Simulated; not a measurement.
# MgO in GaN: predicting the transmission of holes through a thicker layer

How it was computed: unnamed code, plane waves with PAW datasets, PBE. A layer of MgO (rock salt 001) is set into GaN (rock salt 001), which serves as both leads, on a net of side 3.019 Å (strains of 0.0 % for the lead and +0.5 % for the layer, against typed lattice constants near PBE's), with spacings from relaxations of each crystal; the joins are as laid, not relaxed. T is the transmission of one spin for holes 0.15 eV into the lead's valence band (from the first grid energy with a channel), at one wavevector off the zone centre across the current, summed over the channels open there; d is the cell's length less the lead's stretch. The valence offset, layer less lead, is −2.43 eV between the band edges, whatever their valley.

What is known so far:

```tsv
stack (planes)	d (Å)	T
GaN 8 / MgO 1	2.13	0.1
GaN 8 / MgO 2	4.25	6.69e−3
GaN 8 / MgO 4	8.49	9.33e−6
GaN 8 / MgO 5	10.61	1.91e−7
```

Task: A further stack, GaN 8 / MgO 7, has d = 14.86 Å. Fit T ∝ exp(−βd) to the rows shown and predict its T.

**Worked fit.** Take y = ln T: −2.30, −5.01, −11.58 and −15.47. The means are d = 6.37 Å and y = −8.59; Σ(Δd Δy) = −69.79 and Σ(Δd)² = 44.94, so the slope is −1.553 Å⁻¹ (β = 1.553 Å⁻¹). At d = 14.86 Å, y = −8.59 − 1.553 × 8.49 = −21.77, or T = 3.50e−10.

Check: The run gave T = 4.98e−11. The prediction is 7.02 times that, too high by a factor of 7. Step by step the slopes are 1.28, 1.55, 1.83 and 1.94 Å⁻¹, rising with thickness. How much of this is a real bend and how much error of the rows wasn't traced.

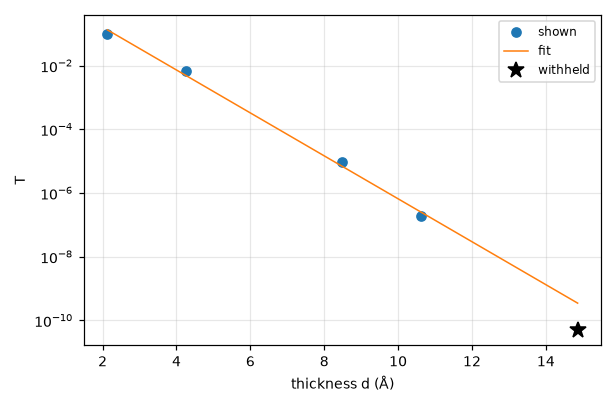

Fit and withheld run.

Caveats: The energy is tied to a grid of 0.05 eV, and to each cell's own Fermi level, so its depth in the band drifts by up to a step between stacks, which bends ln T. Semilocal functionals make gaps too small, often by an eV or more, which enters masses, offsets and β. No spin-orbit coupling. Series are chosen for lead steps under 40 meV (30 for wells), a barrier that blocks and a steady trend in the rows shown; the data set holds 236 series of this kind, and not all pass.

Wall times in the study that this comes from, which may hold more runs than are used here (PBE), all on 4 threads of AMD EPYC 9R45 (Zen 5), shared host:

| run | formula | atoms | k-mesh | cutoff | runs | wall time |
| --- | --- | --- | --- | --- | --- | --- |
| cell relaxation | MgO | 4 | 8×8×6 | 420 eV | 1 | 0.82 s |
| SCF and bands | MgO | 4 | 8×8×6 | 420 eV | 1 | 0.63 s |
| cell relaxation | GaN | 4 | 8×8×6 | 420 eV | 1 | 0.92 s |
| SCF and bands | GaN | 4 | 8×8×6 | 420 eV | 1 | 0.97 s |
| SCF and transmission | MgGa8N8O | 18 | 8×8×1 | 420 eV | 1 | 3.5 s |
| SCF and transmission | MgGa4N4O | 20 | 8×8×1 | 420 eV | 1 | 3.3 s |
| SCF and transmission | MgGa2N2O | 24 | 8×8×1 | 420 eV | 1 | 4.4 s |
| SCF and transmission | Mg5Ga8N8O5 | 26 | 8×8×1 | 420 eV | 1 | 6.4 s |
| SCF, transmission and DOS | Mg7Ga8N8O7 | 30 | 8×8×1 | 420 eV | 2 | 8.6 to 9.1 s each |
| align-bands (post-processing) | Mg7Ga8N8O7 | 30 | – | – | 1 | 0.06 s |
| relaxation of atoms | Mg7Ga8N8O7 | 30 | 8×8×1 | 420 eV | 1 | 14 s |

[Logs are printed without paths, hosts, clocks, repeated set-up lines and the standing remarks that a program may print on its own settings, such as how far it seeks lower states.]
